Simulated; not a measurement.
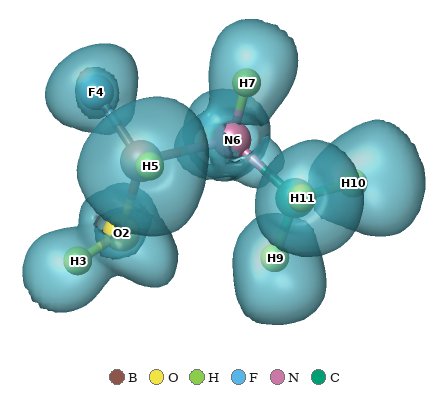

Figure 1: CH7BFNO. Isosurface of the electron localisation function at 0.75 (cyan), seen across its widest extent. Only the valence region is drawn (cores and ρ < 0.01 e/Å³ removed).

Method: RKS B3LYP/cc-pVDZ.

```yaml
atoms:
  - { symbol: B, position_ang: [0.1618, 0.2489, 0.2947] }
  - { symbol: O, position_ang: [-1.0670, -0.0465, 0.9636] }
  - { symbol: H, position_ang: [-1.4518, -0.8657, 0.6314] }
  - { symbol: F, position_ang: [1.3088, -0.3437, 0.8685] }
  - { symbol: H, position_ang: [0.1733, 0.1959, -0.9344] }
  - { symbol: N, position_ang: [0.3683, 1.8542, 0.6800] }
  - { symbol: H, position_ang: [1.3225, 2.1212, 0.4253] }
  - { symbol: C, position_ang: [-0.6279, 2.7679, 0.0815] }
  - { symbol: H, position_ang: [-1.6217, 2.4081, 0.3751] }
  - { symbol: H, position_ang: [-0.4812, 3.8065, 0.4131] }
  - { symbol: H, position_ang: [-0.5410, 2.7092, -1.0116] }
  - { symbol: H, position_ang: [0.3205, 1.8915, 1.7041] }
```

**Identify the bonds, lone pairs and shells in this picture.**

The surface consists of four regions around hydrogen nuclei, one region on F in which the atom's valence shell and bonds are merged, one joined region spread over several atoms (H, N), in which their bonds and any lone pairs are merged and one joined region spread over several atoms (H, O), in which their bonds and any lone pairs are merged.

Values along some short contacts:
B–F (1.41 Å): the ELF peaks at about 0.85 between the atoms, as expected for a shared but strongly polarised pair. B–O (1.43 Å): the ELF peaks at about 0.90 between the atoms (a polar covalent bond).

The B3LYP/cc-pVDZ relaxation behind this (12 atoms in its input) took 85 s on 2 threads of Arm Neoverse V2, with a peak memory of 0.21 GiB. The command was `dft run input.yaml --threads 2 --pin off --max-ram 3072MiB --backend cpu --events-out ev --progress --plain --runs-dir out`. The host was shared, so the time is rough. The program was a development build.
